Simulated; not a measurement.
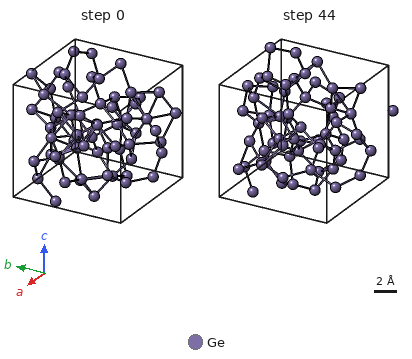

The structure of an amorphous cell of composition Ge64 before (left) and after (right) a relaxation, at one scale.

A ball-and-stick model of the cell of the calculation, seen from a free direction.

All numbers below come from an electronic-structure code, DFT, PBEsol, PAW, plane waves. (plane-wave cutoff 420 eV; k-point mesh 1 × 1 × 1; no spin polarisation; atoms relaxed in a fixed cell; force threshold 0.03 eV/Å; at most 80 steps)

**What changed between the two?**

The largest move is that of a Ge atom, 1.75 Å along [0 −3 2]. The lattice vectors keep their values. Some distances before and after: Ge–Ge 4.964 → 2.594 Å, Ge–Ge 2.644 → 4.897 Å, Ge–Ge 4.771 → 2.525 Å, Ge–Ge 4.495 → 2.531 Å. New near contacts form: Ge–Ge (3.13 → 2.54 Å), Ge–Ge (3.20 → 2.52 Å), Ge–Ge (3.22 → 2.56 Å), Ge–Ge (3.25 → 2.55 Å). Near contacts open: Ge–Ge (2.56 → 3.37 Å), Ge–Ge (2.58 → 4.06 Å), Ge–Ge (2.62 → 3.94 Å), Ge–Ge (2.64 → 3.86 Å). Bond angles that change, for instance: Ge–Ge–Ge 136.3° → 59.4°, Ge–Ge–Ge 148.7° → 83.9°, Ge–Ge–Ge 103.8° → 167.3°. After 44 geometry steps the energy has fallen by 10.669 eV per cell of the calculation. Largest force component: 1.3 eV/Å at the start, 0.019 eV/Å at the end. The forces were under the threshold at step 35 (counted from 0), but the run went on from there. The run took 46 s on 1 × NVIDIA GB300 with 8 threads of Arm Neoverse-V2, peak memory 2 GiB.
